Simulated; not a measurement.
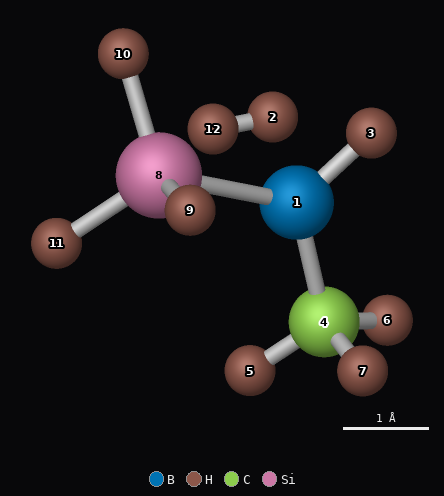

**Figure 1.** The structure as given in the input (ball-and-stick view, seen at a tilt; atoms are numbered from 1 in the order of the input). Bond lengths as drawn: B–C 1.57 Å, B–H 1.20 Å, B–Si 2.03 Å, C–H 1.09 to 1.10 Å, H–H 0.76 Å and H–Si 1.49 to 1.50 Å.

## Molecular dynamics of CH9BSi (part 1 of 4)

The run: molecular dynamics of CH9BSi. Method and program: RKS PBE0/6-31G*.

It belongs to a series of runs on one base structure; here: dynamics from the highest image of the converged band. Figures and captions count atoms from 1; the log counts them from 0 in places.

## Log
```
Engine: dft, x86_64-unknown-linux-gnu
Functional definition: PBE0
  parameter a = 0.25
  parameter kappa = 0.804
  parameter beta = 0.06672455060314922
  exchange = (1 - a)*pbe_x(kappa = kappa, mu = beta*pi^2/3) + a*exact_x
  correlation = pbe_c(beta = beta)
813 factors; integrals over basis functions are off by at most 6.8e-4 eV
mean field evaluation 1: about -9726.4294 eV, gradient 3.6e1 eV
mean field evaluation 2: about -9726.0920 eV, gradient 3.6e1 eV
mean field evaluation 4: about -9729.4967 eV, gradient 4.4e-1 eV
mean field evaluation 8: about -9729.5074 eV, gradient 1.1e-2 eV
mean field -9729.50736526 eV, -357.5528007763 hartree, gradient 2.6e-5 eV, S^2 0.000000; 0 other end points of the search recorded, 0 dependent functions left out
the calculation of the forces begins
reference -9729.50738911 eV, -357.5528016527 hartree; 17, 17 occupied and 50, 50 virtual orbitals, 813 factors
md step     0: t =     0.00 fs  T =   100.0 K  F+E_penalty+E_count = -9729.50736526 eV  E_kin = 0.129260 eV  conserved = -9729.37810526 eV  (23 SCF iters)
these checks for a lower state are left out or cut short: starts, cluster_reference, orbital_swaps, neighbouring_geometries, increment
813 factors; integrals over basis functions are off by at most 6.6e-4 eV
mean field evaluation 16: about -9729.4912 eV, gradient 5.9e-1 eV
mean field -9729.50252539 eV, -357.5526229145 hartree, gradient 1.4e-5 eV, S^2 0.000000; 0 other end points of the search recorded, 0 dependent functions left out
the calculation of the forces begins
reference -9729.50254926 eV, -357.5526237915 hartree; 17, 17 occupied and 50, 50 virtual orbitals, 813 factors
md step     1: t =     0.50 fs  T =    96.4 K  F+E_penalty+E_count = -9729.50252539 eV  E_kin = 0.124590 eV  conserved = -9729.37793566 eV  (22 SCF iters)
[... from here on the SCF iterations and repeated set-up lines of each step are left out, up to the last step ...]
md step     2: t =     1.00 fs  T =    87.3 K  F+E_penalty+E_count = -9729.49047582 eV  E_kin = 0.112866 eV  conserved = -9729.37760974 eV  (21 SCF iters)
md step     3: t =     1.50 fs  T =    76.5 K  F+E_penalty+E_count = -9729.47619500 eV  E_kin = 0.098908 eV  conserved = -9729.37728696 eV  (21 SCF iters)
md step     4: t =     2.00 fs  T =    67.8 K  F+E_penalty+E_count = -9729.46470716 eV  E_kin = 0.087615 eV  conserved = -9729.37709198 eV  (21 SCF iters)
md step     5: t =     2.50 fs  T =    63.4 K  F+E_penalty+E_count = -9729.45906764 eV  E_kin = 0.081977 eV  conserved = -9729.37709082 eV  (21 SCF iters)
md step     6: t =     3.00 fs  T =    63.4 K  F+E_penalty+E_count = -9729.45929247 eV  E_kin = 0.082012 eV  conserved = -9729.37728032 eV  (21 SCF iters)
md step     7: t =     3.50 fs  T =    65.6 K  F+E_penalty+E_count = -9729.46243632 eV  E_kin = 0.084857 eV  conserved = -9729.37757947 eV  (21 SCF iters)
md step     8: t =     4.00 fs  T =    66.6 K  F+E_penalty+E_count = -9729.46392726 eV  E_kin = 0.086091 eV  conserved = -9729.37783616 eV  (21 SCF iters)
md step     9: t =     4.50 fs  T =    63.5 K  F+E_penalty+E_count = -9729.45996929 eV  E_kin = 0.082088 eV  conserved = -9729.37788089 eV  (22 SCF iters)
md step    10: t =     5.00 fs  T =    56.0 K  F+E_penalty+E_count = -9729.45009197 eV  E_kin = 0.072449 eV  conserved = -9729.37764308 eV  (21 SCF iters)
md step    11: t =     5.50 fs  T =    47.0 K  F+E_penalty+E_count = -9729.43806683 eV  E_kin = 0.060804 eV  conserved = -9729.37726246 eV  (21 SCF iters)
md step    12: t =     6.00 fs  T =    40.7 K  F+E_penalty+E_count = -9729.42968400 eV  E_kin = 0.052653 eV  conserved = -9729.37703131 eV  (20 SCF iters)
md step    13: t =     6.50 fs  T =    39.7 K  F+E_penalty+E_count = -9729.42842227 eV  E_kin = 0.051292 eV  conserved = -9729.37713053 eV  (21 SCF iters)
md step    14: t =     7.00 fs  T =    42.8 K  F+E_penalty+E_count = -9729.43281932 eV  E_kin = 0.055375 eV  conserved = -9729.37744421 eV  (20 SCF iters)
md step    15: t =     7.50 fs  T =    46.7 K  F+E_penalty+E_count = -9729.43812441 eV  E_kin = 0.060425 eV  conserved = -9729.37769940 eV  (21 SCF iters)
md step    16: t =     8.00 fs  T =    48.4 K  F+E_penalty+E_count = -9729.44030731 eV  E_kin = 0.062574 eV  conserved = -9729.37773324 eV  (20 SCF iters)
md step    17: t =     8.50 fs  T =    47.2 K  F+E_penalty+E_count = -9729.43861171 eV  E_kin = 0.061034 eV  conserved = -9729.37757789 eV  (20 SCF iters)
md step    18: t =     9.00 fs  T =    44.8 K  F+E_penalty+E_count = -9729.43523770 eV  E_kin = 0.057872 eV  conserved = -9729.37736583 eV  (21 SCF iters)
md step    19: t =     9.50 fs  T =    43.5 K  F+E_penalty+E_count = -9729.43338636 eV  E_kin = 0.056167 eV  conserved = -9729.37721966 eV  (21 SCF iters)
md step    20: t =    10.00 fs  T =    45.0 K  F+E_penalty+E_count = -9729.43532324 eV  E_kin = 0.058118 eV  conserved = -9729.37720561 eV  (21 SCF iters)
md step    21: t =    10.50 fs  T =    49.5 K  F+E_penalty+E_count = -9729.44127457 eV  E_kin = 0.063943 eV  conserved = -9729.37733164 eV  (24 SCF iters)
md step    22: t =    11.00 fs  T =    55.5 K  F+E_penalty+E_count = -9729.44927120 eV  E_kin = 0.071716 eV  conserved = -9729.37755508 eV  (22 SCF iters)
md step    23: t =    11.50 fs  T =    60.4 K  F+E_penalty+E_count = -9729.45585504 eV  E_kin = 0.078071 eV  conserved = -9729.37778423 eV  (21 SCF iters)
md step    24: t =    12.00 fs  T =    61.7 K  F+E_penalty+E_count = -9729.45758167 eV  E_kin = 0.079692 eV  conserved = -9729.37788962 eV  (21 SCF iters)
md step    25: t =    12.50 fs  T =    58.2 K  F+E_penalty+E_count = -9729.45304802 eV  E_kin = 0.075287 eV  conserved = -9729.37776063 eV  (21 SCF iters)
md step    26: t =    13.00 fs  T =    51.9 K  F+E_penalty+E_count = -9729.44448696 eV  E_kin = 0.067070 eV  conserved = -9729.37741674 eV  (21 SCF iters)
md step    27: t =    13.50 fs  T =    46.6 K  F+E_penalty+E_count = -9729.43728238 eV  E_kin = 0.060205 eV  conserved = -9729.37707732 eV  (22 SCF iters)
md step    28: t =    14.00 fs  T =    46.1 K  F+E_penalty+E_count = -9729.43657859 eV  E_kin = 0.059551 eV  conserved = -9729.37702720 eV  (21 SCF iters)
md step    29: t =    14.50 fs  T =    50.9 K  F+E_penalty+E_count = -9729.44310398 eV  E_kin = 0.065771 eV  conserved = -9729.37733305 eV  (20 SCF iters)
md step    30: t =    15.00 fs  T =    57.6 K  F+E_penalty+E_count = -9729.45223016 eV  E_kin = 0.074475 eV  conserved = -9729.37775558 eV  (21 SCF iters)
md step    31: t =    15.50 fs  T =    61.5 K  F+E_penalty+E_count = -9729.45746292 eV  E_kin = 0.079473 eV  conserved = -9729.37798968 eV  (21 SCF iters)
md step    32: t =    16.00 fs  T =    59.6 K  F+E_penalty+E_count = -9729.45501357 eV  E_kin = 0.077096 eV  conserved = -9729.37791770 eV  (21 SCF iters)
md step    33: t =    16.50 fs  T =    52.7 K  F+E_penalty+E_count = -9729.44573990 eV  E_kin = 0.068111 eV  conserved = -9729.37762840 eV  (21 SCF iters)
md step    34: t =    17.00 fs  T =    43.8 K  F+E_penalty+E_count = -9729.43395564 eV  E_kin = 0.056664 eV  conserved = -9729.37729202 eV  (21 SCF iters)
md step    35: t =    17.50 fs  T =    37.0 K  F+E_penalty+E_count = -9729.42484118 eV  E_kin = 0.047786 eV  conserved = -9729.37705540 eV  (21 SCF iters)
md step    36: t =    18.00 fs  T =    34.9 K  F+E_penalty+E_count = -9729.42209415 eV  E_kin = 0.045091 eV  conserved = -9729.37700296 eV  (21 SCF iters)
md step    37: t =    18.50 fs  T =    38.2 K  F+E_penalty+E_count = -9729.42653849 eV  E_kin = 0.049387 eV  conserved = -9729.37715141 eV  (22 SCF iters)
md step    38: t =    19.00 fs  T =    45.2 K  F+E_penalty+E_count = -9729.43585434 eV  E_kin = 0.058407 eV  conserved = -9729.37744727 eV  (21 SCF iters)
md step    39: t =    19.50 fs  T =    52.4 K  F+E_penalty+E_count = -9729.44548062 eV  E_kin = 0.067717 eV  conserved = -9729.37776365 eV  (21 SCF iters)
md step    40: t =    20.00 fs  T =    56.3 K  F+E_penalty+E_count = -9729.45066799 eV  E_kin = 0.072741 eV  conserved = -9729.37792653 eV  (21 SCF iters)
md step    41: t =    20.50 fs  T =    55.2 K  F+E_penalty+E_count = -9729.44915551 eV  E_kin = 0.071346 eV  conserved = -9729.37780987 eV  (21 SCF iters)
md step    42: t =    21.00 fs  T =    50.7 K  F+E_penalty+E_count = -9729.44295113 eV  E_kin = 0.065478 eV  conserved = -9729.37747329 eV  (21 SCF iters)
md step    43: t =    21.50 fs  T =    46.5 K  F+E_penalty+E_count = -9729.43725584 eV  E_kin = 0.060070 eV  conserved = -9729.37718567 eV  (22 SCF iters)
md step    44: t =    22.00 fs  T =    45.8 K  F+E_penalty+E_count = -9729.43642115 eV  E_kin = 0.059222 eV  conserved = -9729.37719933 eV  (24 SCF iters)
md step    45: t =    22.50 fs  T =    48.6 K  F+E_penalty+E_count = -9729.44028219 eV  E_kin = 0.062801 eV  conserved = -9729.37748120 eV  (22 SCF iters)
md step    46: t =    23.00 fs  T =    51.7 K  F+E_penalty+E_count = -9729.44461604 eV  E_kin = 0.066855 eV  conserved = -9729.37776076 eV  (21 SCF iters)
md step    47: t =    23.50 fs  T =    52.0 K  F+E_penalty+E_count = -9729.44507313 eV  E_kin = 0.067251 eV  conserved = -9729.37782190 eV  (21 SCF iters)
md step    48: t =    24.00 fs  T =    48.6 K  F+E_penalty+E_count = -9729.44048274 eV  E_kin = 0.062822 eV  conserved = -9729.37766093 eV  (21 SCF iters)
md step    49: t =    24.50 fs  T =    43.1 K  F+E_penalty+E_count = -9729.43310097 eV  E_kin = 0.055690 eV  conserved = -9729.37741113 eV  (21 SCF iters)
md step    50: t =    25.00 fs  T =    38.3 K  F+E_penalty+E_count = -9729.42668585 eV  E_kin = 0.049474 eV  conserved = -9729.37721192 eV  (21 SCF iters)
md step    51: t =    25.50 fs  T =    36.5 K  F+E_penalty+E_count = -9729.42431635 eV  E_kin = 0.047171 eV  conserved = -9729.37714554 eV  (21 SCF iters)
md step    52: t =    26.00 fs  T =    38.5 K  F+E_penalty+E_count = -9729.42702452 eV  E_kin = 0.049791 eV  conserved = -9729.37723372 eV  (20 SCF iters)
md step    53: t =    26.50 fs  T =    43.3 K  F+E_penalty+E_count = -9729.43341211 eV  E_kin = 0.055966 eV  conserved = -9729.37744566 eV  (21 SCF iters)
md step    54: t =    27.00 fs  T =    48.3 K  F+E_penalty+E_count = -9729.44017566 eV  E_kin = 0.062481 eV  conserved = -9729.37769447 eV  (21 SCF iters)
md step    55: t =    27.50 fs  T =    50.8 K  F+E_penalty+E_count = -9729.44355565 eV  E_kin = 0.065716 eV  conserved = -9729.37783934 eV  (21 SCF iters)
md step    56: t =    28.00 fs  T =    49.4 K  F+E_penalty+E_count = -9729.44155950 eV  E_kin = 0.063818 eV  conserved = -9729.37774118 eV  (21 SCF iters)
md step    57: t =    28.50 fs  T =    45.3 K  F+E_penalty+E_count = -9729.43598923 eV  E_kin = 0.058597 eV  conserved = -9729.37739244 eV  (21 SCF iters)
md step    58: t =    29.00 fs  T =    42.8 K  F+E_penalty+E_count = -9729.43233322 eV  E_kin = 0.055315 eV  conserved = -9729.37701780 eV  (21 SCF iters)
md step    59: t =    29.50 fs  T =    45.9 K  F+E_penalty+E_count = -9729.43626672 eV  E_kin = 0.059324 eV  conserved = -9729.37694303 eV  (21 SCF iters)
md step    60: t =    30.00 fs  T =    55.4 K  F+E_penalty+E_count = -9729.44887303 eV  E_kin = 0.071605 eV  conserved = -9729.37726780 eV  (21 SCF iters)
md step    61: t =    30.50 fs  T =    67.7 K  F+E_penalty+E_count = -9729.46522630 eV  E_kin = 0.087483 eV  conserved = -9729.37774323 eV  (21 SCF iters)
md step    62: t =    31.00 fs  T =    77.4 K  F+E_penalty+E_count = -9729.47801623 eV  E_kin = 0.099984 eV  conserved = -9729.37803224 eV  (21 SCF iters)
md step    63: t =    31.50 fs  T =    80.9 K  F+E_penalty+E_count = -9729.48259310 eV  E_kin = 0.104595 eV  conserved = -9729.37799769 eV  (21 SCF iters)
md step    64: t =    32.00 fs  T =    78.5 K  F+E_penalty+E_count = -9729.47922435 eV  E_kin = 0.101498 eV  conserved = -9729.37772618 eV  (21 SCF iters)
md step    65: t =    32.50 fs  T =    73.2 K  F+E_penalty+E_count = -9729.47195126 eV  E_kin = 0.094558 eV  conserved = -9729.37739319 eV  (21 SCF iters)
md step    66: t =    33.00 fs  T =    68.7 K  F+E_penalty+E_count = -9729.46591003 eV  E_kin = 0.088756 eV  conserved = -9729.37715378 eV  (22 SCF iters)
md step    67: t =    33.50 fs  T =    67.9 K  F+E_penalty+E_count = -9729.46483936 eV  E_kin = 0.087737 eV  conserved = -9729.37710270 eV  (24 SCF iters)
md step    68: t =    34.00 fs  T =    71.4 K  F+E_penalty+E_count = -9729.46953179 eV  E_kin = 0.092269 eV  conserved = -9729.37726273 eV  (21 SCF iters)
md step    69: t =    34.50 fs  T =    77.3 K  F+E_penalty+E_count = -9729.47749359 eV  E_kin = 0.099923 eV  conserved = -9729.37757080 eV  (21 SCF iters)
md step    70: t =    35.00 fs  T =    82.1 K  F+E_penalty+E_count = -9729.48401472 eV  E_kin = 0.106142 eV  conserved = -9729.37787235 eV  (21 SCF iters)
md step    71: t =    35.50 fs  T =    82.5 K  F+E_penalty+E_count = -9729.48464003 eV  E_kin = 0.106673 eV  conserved = -9729.37796724 eV  (21 SCF iters)
md step    72: t =    36.00 fs  T =    77.7 K  F+E_penalty+E_count = -9729.47819016 eV  E_kin = 0.100444 eV  conserved = -9729.37774635 eV  (21 SCF iters)
md step    73: t =    36.50 fs  T =    70.3 K  F+E_penalty+E_count = -9729.46822540 eV  E_kin = 0.090880 eV  conserved = -9729.37734531 eV  (21 SCF iters)
md step    74: t =    37.00 fs  T =    64.8 K  F+E_penalty+E_count = -9729.46084167 eV  E_kin = 0.083742 eV  conserved = -9729.37709994 eV  (21 SCF iters)
md step    75: t =    37.50 fs  T =    63.8 K  F+E_penalty+E_count = -9729.45970881 eV  E_kin = 0.082485 eV  conserved = -9729.37722382 eV  (21 SCF iters)
md step    76: t =    38.00 fs  T =    66.1 K  F+E_penalty+E_count = -9729.46299362 eV  E_kin = 0.085424 eV  conserved = -9729.37756923 eV  (21 SCF iters)
md step    77: t =    38.50 fs  T =    67.8 K  F+E_penalty+E_count = -9729.46547099 eV  E_kin = 0.087663 eV  conserved = -9729.37780769 eV  (21 SCF iters)
md step    78: t =    39.00 fs  T =    66.2 K  F+E_penalty+E_count = -9729.46334932 eV  E_kin = 0.085585 eV  conserved = -9729.37776398 eV  (21 SCF iters)
md step    79: t =    39.50 fs  T =    61.5 K  F+E_penalty+E_count = -9729.45703815 eV  E_kin = 0.079532 eV  conserved = -9729.37750609 eV  (21 SCF iters)
md step    80: t =    40.00 fs  T =    56.6 K  F+E_penalty+E_count = -9729.45031528 eV  E_kin = 0.073102 eV  conserved = -9729.37721344 eV  (21 SCF iters)
md step    81: t =    40.50 fs  T =    54.6 K  F+E_penalty+E_count = -9729.44764018 eV  E_kin = 0.070599 eV  conserved = -9729.37704108 eV  (21 SCF iters)
md step    82: t =    41.00 fs  T =    57.7 K  F+E_penalty+E_count = -9729.45168770 eV  E_kin = 0.074621 eV  conserved = -9729.37706663 eV  (21 SCF iters)
md step    83: t =    41.50 fs  T =    65.6 K  F+E_penalty+E_count = -9729.46205693 eV  E_kin = 0.084770 eV  conserved = -9729.37728707 eV  (22 SCF iters)
md step    84: t =    42.00 fs  T =    75.6 K  F+E_penalty+E_count = -9729.47531003 eV  E_kin = 0.097688 eV  conserved = -9729.37762212 eV  (21 SCF iters)
md step    85: t =    42.50 fs  T =    83.8 K  F+E_penalty+E_count = -9729.48630046 eV  E_kin = 0.108383 eV  conserved = -9729.37791780 eV  (21 SCF iters)
md step    86: t =    43.00 fs  T =    87.2 K  F+E_penalty+E_count = -9729.49064839 eV  E_kin = 0.112663 eV  conserved = -9729.37798543 eV  (21 SCF iters)
md step    87: t =    43.50 fs  T =    85.0 K  F+E_penalty+E_count = -9729.48761520 eV  E_kin = 0.109894 eV  conserved = -9729.37772112 eV  (21 SCF iters)
md step    88: t =    44.00 fs  T =    80.6 K  F+E_penalty+E_count = -9729.48148688 eV  E_kin = 0.104226 eV  conserved = -9729.37726137 eV  (21 SCF iters)
md step    89: t =    44.50 fs  T =    79.2 K  F+E_penalty+E_count = -9729.47930535 eV  E_kin = 0.102337 eV  conserved = -9729.37696790 eV  (22 SCF iters)
md step    90: t =    45.00 fs  T =    83.8 K  F+E_penalty+E_count = -9729.48546606 eV  E_kin = 0.108355 eV  conserved = -9729.37711066 eV  (24 SCF iters)
md step    91: t =    45.50 fs  T =    93.0 K  F+E_penalty+E_count = -9729.49781511 eV  E_kin = 0.120245 eV  conserved = -9729.37756994 eV  (22 SCF iters)
md step    92: t =    46.00 fs  T =   101.7 K  F+E_penalty+E_count = -9729.50937673 eV  E_kin = 0.131406 eV  conserved = -9729.37797096 eV  (21 SCF iters)
md step    93: t =    46.50 fs  T =   105.1 K  F+E_penalty+E_count = -9729.51385752 eV  E_kin = 0.135801 eV  conserved = -9729.37805701 eV  (21 SCF iters)
md step    94: t =    47.00 fs  T =   102.0 K  F+E_penalty+E_count = -9729.50963548 eV  E_kin = 0.131794 eV  conserved = -9729.37784162 eV  (21 SCF iters)
md step    95: t =    47.50 fs  T =    94.6 K  F+E_penalty+E_count = -9729.49978734 eV  E_kin = 0.122290 eV  conserved = -9729.37749688 eV  (21 SCF iters)
md step    96: t =    48.00 fs  T =    86.9 K  F+E_penalty+E_count = -9729.48955128 eV  E_kin = 0.112347 eV  conserved = -9729.37720421 eV  (22 SCF iters)
md step    97: t =    48.50 fs  T =    82.3 K  F+E_penalty+E_count = -9729.48346734 eV  E_kin = 0.106385 eV  conserved = -9729.37708245 eV  (21 SCF iters)
md step    98: t =    49.00 fs  T =    82.2 K  F+E_penalty+E_count = -9729.48343502 eV  E_kin = 0.106263 eV  conserved = -9729.37717234 eV  (21 SCF iters)
md step    99: t =    49.50 fs  T =    85.6 K  F+E_penalty+E_count = -9729.48805439 eV  E_kin = 0.110624 eV  conserved = -9729.37743041 eV  (21 SCF iters)
md step   100: t =    50.00 fs  T =    89.5 K  F+E_penalty+E_count = -9729.49336768 eV  E_kin = 0.115643 eV  conserved = -9729.37772459 eV  (21 SCF iters)
md step   101: t =    50.50 fs  T =    90.6 K  F+E_penalty+E_count = -9729.49500204 eV  E_kin = 0.117139 eV  conserved = -9729.37786255 eV  (21 SCF iters)
md step   102: t =    51.00 fs  T =    87.7 K  F+E_penalty+E_count = -9729.49111907 eV  E_kin = 0.113413 eV  conserved = -9729.37770594 eV  (21 SCF iters)
md step   103: t =    51.50 fs  T =    82.8 K  F+E_penalty+E_count = -9729.48434678 eV  E_kin = 0.107009 eV  conserved = -9729.37733742 eV  (21 SCF iters)
md step   104: t =    52.00 fs  T =    79.9 K  F+E_penalty+E_count = -9729.48033033 eV  E_kin = 0.103251 eV  conserved = -9729.37707884 eV  (21 SCF iters)
md step   105: t =    52.50 fs  T =    81.8 K  F+E_penalty+E_count = -9729.48292661 eV  E_kin = 0.105727 eV  conserved = -9729.37719915 eV  (21 SCF iters)
md step   106: t =    53.00 fs  T =    87.2 K  F+E_penalty+E_count = -9729.49033650 eV  E_kin = 0.112737 eV  conserved = -9729.37759975 eV  (21 SCF iters)
md step   107: t =    53.50 fs  T =    91.8 K  F+E_penalty+E_count = -9729.49652940 eV  E_kin = 0.118607 eV  conserved = -9729.37792227 eV  (21 SCF iters)
md step   108: t =    54.00 fs  T =    91.7 K  F+E_penalty+E_count = -9729.49647282 eV  E_kin = 0.118547 eV  conserved = -9729.37792553 eV  (21 SCF iters)
md step   109: t =    54.50 fs  T =    86.8 K  F+E_penalty+E_count = -9729.48985120 eV  E_kin = 0.112201 eV  conserved = -9729.37764973 eV  (21 SCF iters)
md step   110: t =    55.00 fs  T =    80.0 K  F+E_penalty+E_count = -9729.48067874 eV  E_kin = 0.103382 eV  conserved = -9729.37729634 eV  (21 SCF iters)
md step   111: t =    55.50 fs  T =    75.2 K  F+E_penalty+E_count = -9729.47432317 eV  E_kin = 0.097264 eV  conserved = -9729.37705897 eV  (21 SCF iters)
md step   112: t =    56.00 fs  T =    75.4 K  F+E_penalty+E_count = -9729.47446250 eV  E_kin = 0.097420 eV  conserved = -9729.37704228 eV  (21 SCF iters)
md step   113: t =    56.50 fs  T =    80.5 K  F+E_penalty+E_count = -9729.48136021 eV  E_kin = 0.104108 eV  conserved = -9729.37725182 eV  (24 SCF iters)
```

Timing: the PBE0/6-31G* dynamics run behind this (12 atoms in its input) took 6.7 min on one thread of AMD EPYC 7B13 (Zen 3), with a peak memory of 0.14 GiB. Command: `dft run input.yaml --threads 1 --pin off --max-ram 2048MiB --backend cpu --events-out ev --progress --plain --runs-dir out`. The host was shared, and the program was a development build.
